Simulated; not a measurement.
# States layer by layer in Si/Cu(100)

The density of states of Si/Cu(100), projected onto the atoms of each layer (PBE, 6 × 6 k-points in the plane). Symbols along the top name the layers, the dashed line is the Fermi level. The brightest or darkest 1 % of values share one colour.

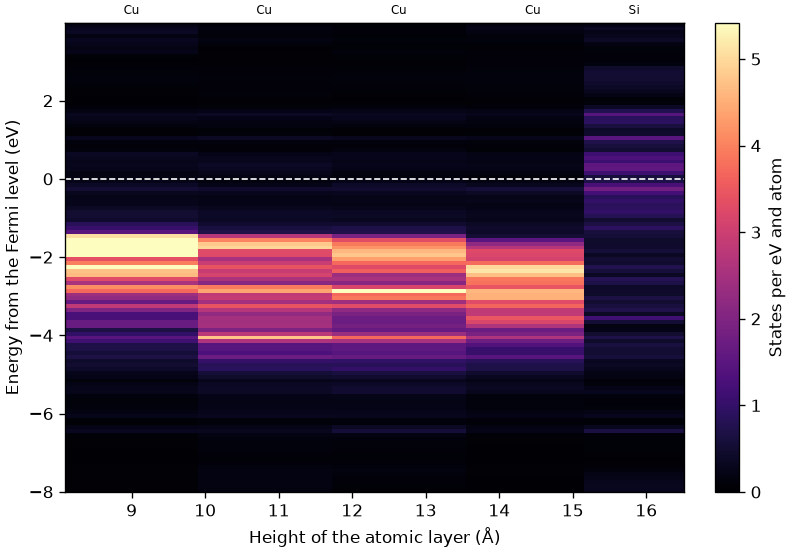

Within 1 eV of the Fermi level the Si layer at 15.8 Å (one atom a cell, where full layers have four) has the most states, 1.03 per eV and atom, and the Cu layer at 14.5 Å the fewest, 0.23. There is one Si atom to 26.1 Å² of surface. Si sits on the upper face alone, in hollows; whether it would rather sit elsewhere isn't told here. The lower face is bare.

Values given without a source come from calculations.

Run time: 4.1 min on 4 threads of Intel Xeon Platinum 8259CL at 2.50GHz (Skylake/Cascade Lake), shared host (relaxation of atoms and DOS, PBE, Cu16Si, 17 atoms, k-mesh 6×6×1, cutoff 420 eV).
